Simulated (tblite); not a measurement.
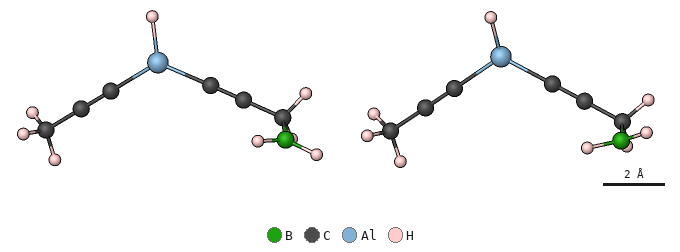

Two geometries of C6H8AlB, drawn at one scale. One is the start of a relaxation, the other its converged end. Style: ball-and-stick. Shown at a tilt.

Theory: tblite 0.8.0, GFN2-xTB geometry optimisation, gas phase. 

### Which of the two is the end point?

The left one is the relaxed one. After 103 geometry steps the energy has fallen by 0.548 eV. An H atom moves most after the best rigid fit: 0.90 Å. By element the largest moves are H 0.90 Å, Al 0.24 Å, C 0.20 Å, B 0.17 Å. Near-neighbour distances that change, for instance: Al–H 1.613 → 1.547 Å, B–H 1.208 → 1.168 Å, C–H 1.126 → 1.090 Å, Al–C 1.960 → 1.941 Å. Among the angles between lasting bonds that change: C–Al–C 119.9° → 127.3°, C–B–H 114.2° → 121.6°, H–C–H 115.1° → 108.8°.

Time and hardware: the GFN2-xTB geometry optimisation behind this (16 atoms in its input) took 0.94 s on one thread of Intel Xeon at 2.7 GHz, with a peak memory of 0.18 GiB. The host was shared with other jobs, which can slow a run.
